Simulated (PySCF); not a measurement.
## Electronic structure of C₂H₃LaN (charge +3) in real space

The calculation's input:

```
mol = gto.M(atom='''
La     0.00001     0.00000    -0.59766
N     -0.00003    -0.00000     1.67800
C     -0.00004    -0.00000     2.86328
C     -0.00007    -0.00000     4.26789
H     -1.04791     0.00001     4.64702
H      0.52384    -0.90746     4.64705
H      0.52385     0.90745     4.64705''',
    basis={'La': 'lcecp-1-SVP', 'N': 'def2-SVP', 'C': 'def2-SVP', 'H': 'def2-SVP'},
    ecp={'La': 'lcecp-1-SVP'},
    charge=3, spin=0)
mf = dft.RKS(mol, xc='PBE0')
mf.grids.atom_grid = (75, 302)  # f atoms: at least (60, 302), unpruned
mf = mf.density_fit()  # La AutoAux, N def2-universal-JKFIT, C def2-universal-JKFIT, H def2-universal-JKFIT
mf.conv_tol = 1e-09; mf.max_cycle = 55
mf.kernel(dm0)
```

Launched as:

```sh
OMP_NUM_THREADS=2 python run.py
```

Core potentials replace the inner electrons of La.

Theory: RKS PBE0, La lcecp-1-SVP with ECP46, N def2-SVP, C def2-SVP, H def2-SVP; non-relativistic Hamiltonian with scalar-relativistic core potentials where named; density fitting (PySCF 2.14.0).

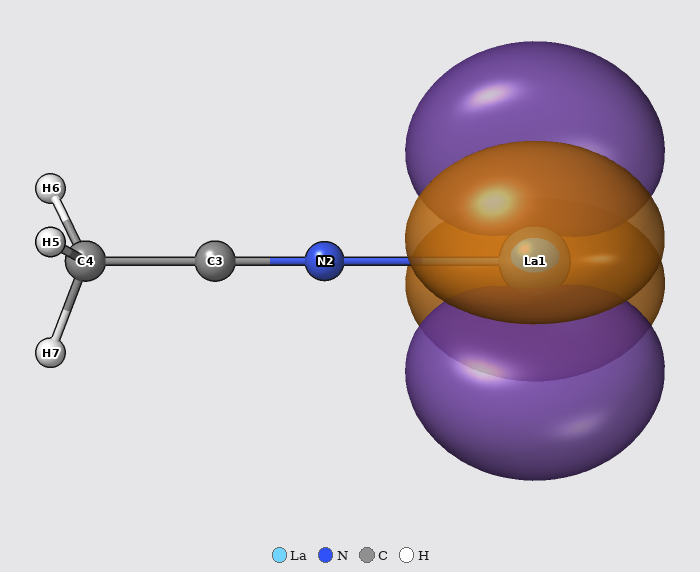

Figure 1. The LUMO at ±0.08 Å⁻³ᐟ² (orange and purple are the two phases), seen from one side.

Where does this orbital lie, and at what energy?

Answer. By Hirshfeld shares it lies mainly on La1 (about 100 %). Its energy is −18.10 eV.

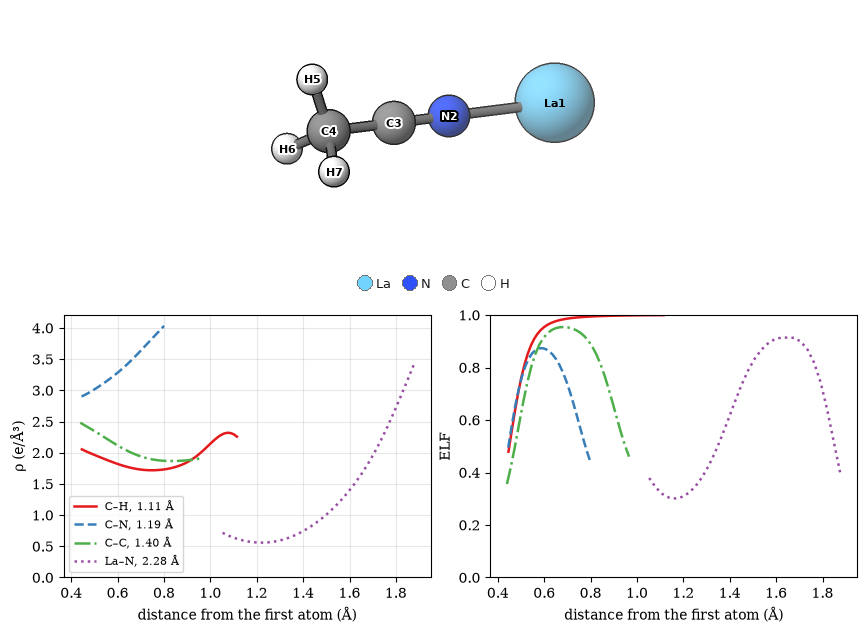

Figure 2. Electron density and electron localisation function along straight lines between neighbouring atoms. The curves leave out the atomic cores. The structure is drawn too.

What can be read from the curves?

Answer. C–H (1.11 Å): the density is about 1.9 e/Å³ at the midpoint; the ELF climbs to about 1 towards the hydrogen, as it does in any bond to H (an ordinary covalent bond to hydrogen).
C–N (1.19 Å): ρ at the midpoint is about 3.3 e/Å³; the ELF peaks at about 0.85 between the atoms (a short, multiple covalent bond).
C–C (1.40 Å): the density is about 1.9 e/Å³ at the midpoint; the ELF peaks at about 0.95 between the atoms (localised, covalent bonding).
La–N (2.28 Å): ρ at the midpoint is about 0.6 e/Å³; the ELF peaks at about 0.90 in the valence shell of N, 0.7 Å from its nucleus, and drops to about 0.30 between the two atoms: an ionic contact with no shared pair.

Cost: the PySCF run behind this (7 atoms in its input) took 8.6 s of wall time on 2 threads of AMD EPYC 7R43 (Zen 3). The host was shared, so the time is rough.
